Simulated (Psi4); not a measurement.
## BBr3: geometry relaxation (part 1 of 4)

BBr3, SMILES BrB(Br)Br, computed with PBE/def2-SVP, RKS, dispersion D4 (Psi4 1.11).

The geometry comes from this level: GFN2-xTB, rattled.

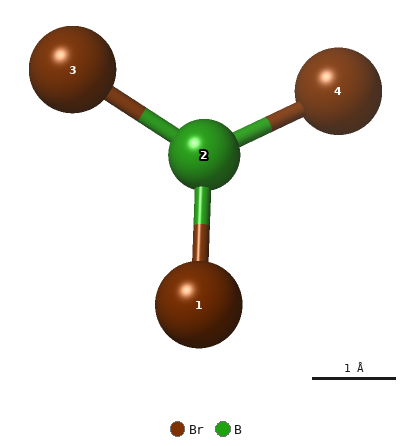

*The input geometry (ball-and-stick view, seen at a tilt; atoms are numbered from 1 in the order of the input).*

Bond lengths as drawn: B–Br 1.89 to 1.91 Å.

## Input file (job.py)
```python
import psi4

psi4.set_memory('3300 MB')
psi4.set_num_threads(2)
psi4.set_output_file('psi4.out', False)

m = psi4.geometry("""
0 1
Br    -1.497547    -0.962424     0.550412
B      0.021937     0.002262    -0.014477
Br     1.731024    -0.473379     0.696206
Br    -0.153575     1.393316    -1.278393
symmetry c1
""")

options = {'reference': 'rks', 'scf_type': 'df', 'geom_maxiter': 60, 'max_force_g_convergence': 0.0005}
psi4.set_options(options)

e = psi4.optimize('pbe-d4/def2-SVP')
print('E =', round(e, 9))
print(m.to_string(dtype='xyz', units='Angstrom'))
```

Run on 2 threads of AMD EPYC (Zen 3), 189 GiB of memory available, shared host.

Launched with:
```bash
python job.py
```

## Output
```
Psi4 1.11 release

gradient() will perform analytic gradient computation.

   => Loading Basis Set <=

    Name: DEF2-SVP
    Role: ORBITAL
    Keyword: BASIS

   => PBE-D4(BJ,EEQ)ATM: Empirical Dispersion <=

        a1 =       0.385750
        a2 =       4.806885
       alp =      16.000000
        s6 =       1.000000
        s8 =       0.959481
        s9 =       1.000000
        ga =       3.000000
        gc =       2.000000
        wf =       6.000000

         ---------------------------------------------------------
                                   SCF
                              RKS Reference
                        2 Threads,   3147 MiB Core
         ---------------------------------------------------------

  ==> Geometry <==

    Molecular point group: c1
    Full point group: C1

    Geometry (in Angstrom), charge = 0, multiplicity = 1:

       Center              X                  Y                   Z               Mass
    ------------   -----------------  -----------------  -----------------  -----------------
         BR          -1.523972290741    -0.948991475149     0.561176309852    78.918337600000
         B           -0.004488290741     0.015694524851    -0.003712690148    11.009305360000
         BR           1.704598709259    -0.459946475149     0.706970309852    78.918337600000
         BR          -0.180000290741     1.406748524851    -1.267628690148    78.918337600000

  Running in c1 symmetry.

  Rotational constants: A =      0.04026  B =      0.03907  C =      0.01983 [cm^-1]
  Rotational constants: A =   1207.02540  B =   1171.18282  C =    594.41806 [MHz]
  Nuclear repulsion =  739.127496348110753

  Charge       = 0
  Multiplicity = 1
  Electrons    = 110
  Nalpha       = 55
  Nbeta        = 55

  ==> Algorithm <==

  SCF Algorithm Type is DF.
  DIIS enabled.
  MOM disabled.
  Fractional occupation disabled.
  Guess Type is SAD.
  Energy threshold   = 1.00e-08
  Density threshold  = 1.00e-08
  Integral threshold = 1.00e-12

  ==> Primary Basis <==

  Basis Set: DEF2-SVP
    Blend: DEF2-SVP
    Number of shells: 42
    Number of basis functions: 110
    Number of Cartesian functions: 120
    Spherical Harmonics?: true
    Max angular momentum: 2

  ==> DFT Potential <==

   => LibXC <=

    Version 7.1.2

   => Composite Functional: PBE-D4BJEEQATM <=

    PBE GGA Exchange-Correlation Functional

    Deriv               =              1
    GGA                 =           TRUE
    Meta                =          FALSE

    Exchange Hybrid     =          FALSE
    MP2 Hybrid          =          FALSE

   => Exchange Functionals <=

    1.0000     XC_GGA_X_PBE

   => Correlation Functionals <=

    1.0000     XC_GGA_C_PBE

   => LibXC Density Thresholds  <==

    XC_GGA_C_PBE:  1.00E-12
    XC_GGA_X_PBE:  1.00E-15

   => Molecular Quadrature <=

    Radial Scheme          =       TREUTLER
    Pruning Scheme         =           NONE
    Nuclear Scheme         =       TREUTLER

    Blocking Scheme        =         OCTREE
    BS radius alpha        =              1
    Pruning alpha          =              1
    Radial Points          =             75
    Spherical Points       =            302
    Total Points           =          82905
    Total Blocks           =            701
    Max Points             =            256
    Max Functions          =             90
    Weights Tolerance      =       1.00E-15

   => Loading Basis Set <=

    Name: (DEF2-SVP AUX)
    Role: JKFIT
    Keyword: DF_BASIS_SCF

  ==> Integral Setup <==

  DFHelper Memory: AOs need 0.076 GiB; user supplied 2.144 GiB.
  SCF_SUBTYPE=INCORE selected. In-core MEM_DF algorithm will be used.
  Using in-core AOs.

  ==> MemDFJK: Density-Fitted J/K Matrices <==

    J tasked:                   Yes
    K tasked:                    No
    wK tasked:                   No
    Memory [MiB]:              2195
    Algorithm:                 Core
    Schwarz Cutoff:           1E-12
    Mask sparsity (%):      14.6777
    Fitting Condition:        1E-10

   => Auxiliary Basis Set <=

  Basis Set: (DEF2-SVP AUX)
    Blend: DEF2-UNIVERSAL-JKFIT
    Number of shells: 205
    Number of basis functions: 873
    Number of Cartesian functions: 1202
    Spherical Harmonics?: true
    Max angular momentum: 5

  Cached 100.0% of DFT collocation blocks in 0.161 [GiB].

  Minimum eigenvalue in the overlap matrix is 8.1662813035E-03.
  Reciprocal condition number of the overlap matrix is 2.1300705432E-03.
    Using symmetric orthogonalization.

  ==> Pre-Iterations <==

  SCF Guess: Superposition of Atomic Densities via on-the-fly atomic UHF (no occupation information).

   -------------------------
    Irrep   Nso     Nmo
   -------------------------
     A        110     110
   -------------------------
    Total     110     110
   -------------------------

  ==> Iterations <==

                           Total Energy        Delta E     RMS |[F,P]|

   @DF-RKS iter SAD: -7741.26034884039564   -7.74126e+03   0.00000e+00
   @DF-RKS iter   1: -7744.35045573771458   -3.09011e+00   2.22232e-02 ADIIS/DIIS
   @DF-RKS iter   2: -7744.34683083312029    3.62490e-03   2.29509e-02 ADIIS/DIIS
   @DF-RKS iter   3: -7745.27756450191646   -9.30734e-01   5.48800e-04 ADIIS/DIIS
   @DF-RKS iter   4: -7745.27381427279761    3.75023e-03   9.15885e-04 ADIIS/DIIS
   @DF-RKS iter   5: -7745.27979630424397   -5.98203e-03   1.16162e-04 ADIIS/DIIS
   @DF-RKS iter   6: -7745.27988779384577   -9.14896e-05   1.24003e-05 DIIS
   @DF-RKS iter   7: -7745.27988867702061   -8.83175e-07   4.17022e-06 DIIS
   @DF-RKS iter   8: -7745.27988879053373   -1.13513e-07   4.07301e-07 DIIS
   @DF-RKS iter   9: -7745.27988879172517   -1.19144e-09   1.28054e-07 DIIS
   @DF-RKS iter  10: -7745.27988879185978   -1.34605e-10   2.01898e-08 DIIS
   @DF-RKS iter  11: -7745.27988879186705   -7.27596e-12   4.88792e-09 DIIS
  Energy and wave function converged.

  ==> Post-Iterations <==

   Electrons on quadrature grid:
      Ntotal   =  109.9999906346 ; deviation = -9.365e-06

    Orbital Energies [Eh]
    ---------------------

    Doubly Occupied:

       1A   -480.959926     2A   -480.958655     3A   -480.956558
       4A    -61.800732     5A    -61.799511     6A    -61.797273
       7A    -55.730623     8A    -55.729383     9A    -55.728576
      10A    -55.727621    11A    -55.727367    12A    -55.727219
      13A    -55.726391    14A    -55.725100    15A    -55.724164
      16A     -8.426016    17A     -8.424833    18A     -8.422442
      19A     -6.639566    20A     -6.304175    21A     -6.302962
      22A     -6.300687    23A     -6.296980    24A     -6.295846
      25A     -6.293982    26A     -6.293326    27A     -6.292786
      28A     -6.290394    29A     -2.506896    30A     -2.505721
      31A     -2.505283    32A     -2.504114    33A     -2.503330
      34A     -2.503133    35A     -2.501913    36A     -2.501680
      37A     -2.499590    38A     -2.497677    39A     -2.497510
      40A     -2.496534    41A     -2.496348    42A     -2.494042
      43A     -2.493865    44A     -0.765688    45A     -0.725949
      46A     -0.722567    47A     -0.458372    48A     -0.382769
      49A     -0.380936    50A     -0.337268    51A     -0.282657
      52A     -0.281018    53A     -0.280142    54A     -0.277917
      55A     -0.250999

    Virtual:

      56A     -0.099925    57A     -0.008251    58A      0.056509
      59A      0.061698    60A      0.106227    61A      0.196559
      62A      0.199380    63A      0.265755    64A      0.341687
      65A      0.362141    66A      0.363534    67A      0.389953
      68A      0.392142    69A      0.455772    70A      0.457333
      71A      0.460674    72A      0.461674    73A      0.462805
      74A      0.467413    75A      0.473619    76A      0.514554
      77A      0.517540    78A      0.520253    79A      0.581036
      80A      0.590817    81A      0.593145    82A      0.616827
      83A      0.621562    84A      0.723808    85A      0.747474
      86A      0.774404    87A      0.782608    88A      0.855787
      89A      1.081908    90A      1.087085    91A      1.146452
      92A      1.153195    93A      1.294135    94A      1.375117
      95A      1.381329    96A      3.284615    97A      3.286620
      98A      3.288827    99A      3.292154   100A      3.294789
     101A      3.295285   102A      3.351007   103A      3.351970
     104A      3.363109   105A      3.405128   106A      3.463809
     107A      3.468617   108A      3.546527   109A      3.559641
     110A      3.564302

    Final Occupation by Irrep:
              A
    DOCC [    55 ]
    NA   [    55 ]
    NB   [    55 ]

  @DF-RKS Final Energy: -7745.27988879186705

   => Energetics <=

    Nuclear Repulsion Energy =            739.1274963481107534
    One-Electron Energy =              -12253.3589208659323049
    Two-Electron Energy =                4045.8214027492604146
    DFT Exchange-Correlation Energy =    -276.8636005570066345
    Empirical Dispersion Energy =          -0.0062664662984142
    VV10 Nonlocal Energy =                  0.0000000000000000
    Total Energy =                      -7745.2798887918670516

Computation Completed

Properties will be evaluated at   0.000000,   0.000000,   0.000000 [a0]

Properties computed using the SCF density matrix

 Multipole Moments:

 ------------------------------------------------------------------------------------
     Multipole            Electronic (a.u.)      Nuclear  (a.u.)        Total (a.u.)
 ------------------------------------------------------------------------------------

 L = 1.  Multiply by 2.5417464519 to convert [e a0] to [Debye]
 Dipole X            :         -0.0373287           -0.0009959           -0.0383246
 Dipole Y            :          0.0131958            0.0034823            0.0166781
 Dipole Z            :         -0.0200528           -0.0008238           -0.0208766
 Magnitude           :                                                    0.0467201

 ------------------------------------------------------------------------------------

	total time  =         15 seconds =       0.25 minutes

         ------------------------------------------------------------
                                   SCF GRAD
         ------------------------------------------------------------

  ==> Geometry <==

    Molecular point group: c1
    Full point group: C1

    Geometry (in Angstrom), charge = 0, multiplicity = 1:

       Center              X                  Y                   Z               Mass
    ------------   -----------------  -----------------  -----------------  -----------------
         BR          -1.523972290741    -0.948991475149     0.561176309852    78.918337600000
         B           -0.004488290741     0.015694524851    -0.003712690148    11.009305360000
         BR           1.704598709259    -0.459946475149     0.706970309852    78.918337600000
         BR          -0.180000290741     1.406748524851    -1.267628690148    78.918337600000

  Nuclear repulsion =  739.127496348110753

  ==> Basis Set <==

  Basis Set: DEF2-SVP
    Blend: DEF2-SVP
    Number of shells: 42
    Number of basis functions: 110
    Number of Cartesian functions: 120
    Spherical Harmonics?: true
    Max angular momentum: 2

  ==> DFJKGrad: Density-Fitted SCF Gradients <==

    Gradient:                    1
    J tasked:                  Yes
    K tasked:                   No
    wK tasked:                  No
    Integrals threads:           2
    Memory [MiB]:             2360
    Schwarz Cutoff:          1E-12
    Fitting Condition:       1E-10

   => Auxiliary Basis Set <=

  Basis Set: (DEF2-SVP AUX)
    Blend: DEF2-UNIVERSAL-JKFIT
    Number of shells: 205
    Number of basis functions: 873
    Number of Cartesian functions: 1202
    Spherical Harmonics?: true
    Max angular momentum: 5

   => Molecular Quadrature <=

    Radial Scheme          =       TREUTLER
    Pruning Scheme         =           NONE
    Nuclear Scheme         =       TREUTLER

    Blocking Scheme        =         OCTREE
    BS radius alpha        =              1
    Pruning alpha          =              1
    Radial Points          =             75
    Spherical Points       =            302
    Total Points           =          82905
    Total Blocks           =            701
    Max Points             =            256
    Max Functions          =             90
    Weights Tolerance      =       1.00E-15

  -Total Gradient:
     Atom            X                  Y                   Z
    ------   -----------------  -----------------  -----------------
       1        0.009464932095     0.005219394544    -0.003249266904
       2       -0.006581342831     0.002957345612    -0.002674900683
       3       -0.002589825779    -0.000867655479    -0.000084980175
       4       -0.000241313313    -0.007182776140     0.005902767781

	total time  =          6 seconds =       0.10 minutes

    			-----------------------------------------

    			 OPTKING 3.0: for geometry optimizations

    			        with contributions from

    			-----------------------------------------

	                            ===> Fragment 1 <==

	 Z (Atomic Numbers)          Masses                          Geom
	      35.000000            78.918338         -2.87989025 -1.79333398  1.06046953
	       5.000000            11.009305         -0.00848164  0.02965835 -0.00701597
	      35.000000            78.918338          3.22122471 -0.86917287  1.33598026
	      35.000000            78.918338         -0.34015125  2.65836944 -2.39547105

	 - Coordinate -           - BOHR/RAD -       - ANG/DEG -
	 R(1,2)           =         3.564802           1.886412
	 R(2,3)           =         3.611446           1.911095
	 R(2,4)           =         3.567190           1.887676
	 B(1,2,3)         =         2.073405         118.797337
	 B(1,2,4)         =         2.097234         120.162663
	 B(3,2,4)         =         2.112443         121.034052
	 O(1,2,3,4)       =        -0.013550          -0.776373
	 O(3,2,1,4)       =         0.013429           0.769421
	 O(4,2,1,3)       =        -0.013249          -0.759125

	        --- Internal Coordinate Step in ANG or DEG, aJ/ANG or AJ/DEG ---
	-------------------------------------------------------------------------------
	           Coordinate      Previous         Force          Change          New
	           ----------      --------        ------          ------        ------
	               R(1,2)       1.88641        0.09253        0.02903       1.91544
	               R(2,3)       1.91109        0.01751        0.00588       1.91697
	               R(2,4)       1.88768        0.07631        0.02403       1.91170
	             B(1,2,3)     118.79734        0.00022        0.41380     119.21114
	             B(1,2,4)     120.16266        0.00005       -0.07962     120.08304
	             B(3,2,4)     121.03405       -0.00026       -1.01158     120.02247
	           O(1,2,3,4)      -0.77637        0.00003        9.02706       8.25069
	           O(3,2,1,4)       0.76942       -0.00003       -9.02519      -8.25577
	           O(4,2,1,3)      -0.75912        0.00003        8.94320       8.18408
	-------------------------------------------------------------------------------

	                                 ==> Convergence Check <==

	Measures of convergence in internal coordinates in au.

	Criteria marked as inactive (o), active & met (*), and active & unmet ( ).

	----------------------------------------------------------------------------------------------~
	   Step    Total Energy     Delta E     Max Force     RMS Force      Max Disp      RMS Disp   ~
	----------------------------------------------------------------------------------------------~
	  Convergence Criteria              o    5.00e-04 *             o             o             o~
	----------------------------------------------------------------------------------------------~
	     1   -7745.27988879   -7.75e+03 o    1.12e-02      5.14e-03 o    1.58e-01 o    9.40e-02 o  ~
	----------------------------------------------------------------------------------------------

Next Geometry in Ang
	Fragment 1 (Ang)

	   Br  -1.5504578992  -0.9476560546   0.5887440675
	    B   0.0071265396  -0.0378652435  -0.0555659703
	   Br   1.7129445765  -0.4377397610   0.7222931439
	   Br  -0.1734753799   1.4367661585  -1.2586660017

    Structure for next step:
    Molecular point group: c1
    Full point group: C1

    Geometry (in Angstrom), charge = 0, multiplicity = 1:

    BR          -1.547274422637    -0.962336102391     0.574531746297
    B            0.010310016131    -0.052545291333    -0.069778291568
    BR           1.716128053010    -0.452419808824     0.708080822694
    BR          -0.170291903394     1.422086110699    -1.272878322899

gradient() will perform analytic gradient computation.

  ==> Geometry <==

    Molecular point group: c1
    Full point group: C1

    Geometry (in Angstrom), charge = 0, multiplicity = 1:
```

Time and hardware: the Psi4 run behind this (4 atoms in its input) needed 99 s (wall time) on 2 threads of AMD EPYC (Zen 3). The machine was shared, so the time is rough.
